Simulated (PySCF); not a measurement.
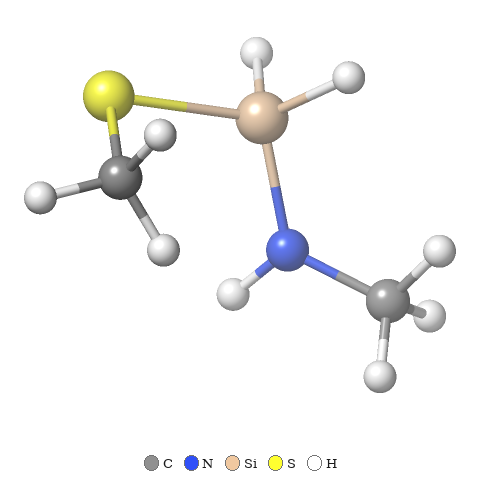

Geometry used (C₂H₉NSSi, SMILES CN[SiH2]SC).

Simulated rotational absorption lines between 2 and 20 GHz at 1.5 K: rigid rotor with the equilibrium constants and dipole of one optimised conformer (PBE0-D3(BJ)/def2-SVP, PySCF), commonest isotopes; no centrifugal distortion, hyperfine structure, internal rotation or nuclear-spin weights; lines within 1 MHz of each other are summed.

Question: What are the rotational constants, and what kind of rotor is it?

Answer: Rotational constants A, B, C = 5.553, 1.690, 1.417 GHz; Ray's κ = −0.87, an asymmetric top on the prolate side.

Question: Which dipole components drive the lines?

Answer:
|μa|, |μb|, |μc| = 1.69, 1.66, 0.17 D; a-type lines carry 58 % of the intensity in this range.

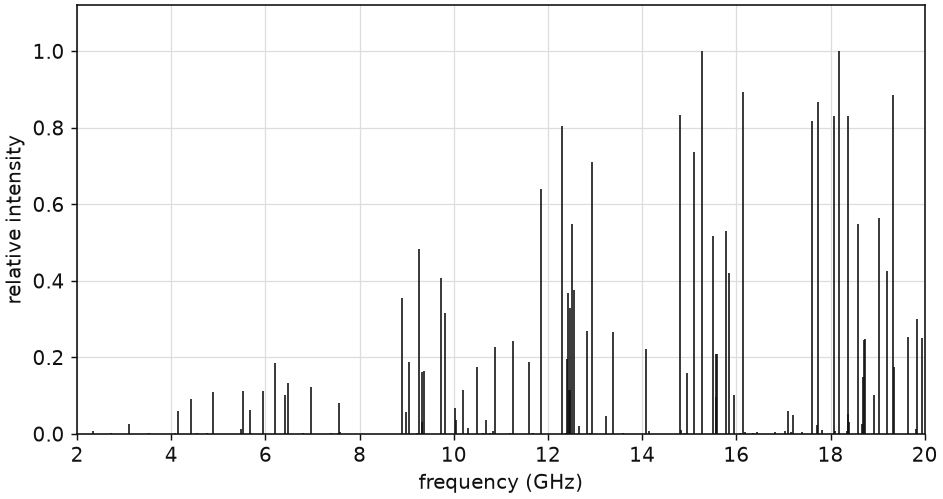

Note: coarse grid, loose stop and no frequency check, small forces are noise and the end may be a saddle.

Run time: the PBE0-D3(BJ)/def2-SVP geometry optimisation behind this (14 atoms in its input) needed 2.1 min (wall time) on one thread of Arm Neoverse N1, with a peak memory of 0.52 GiB. The host was shared, so the time is rough.
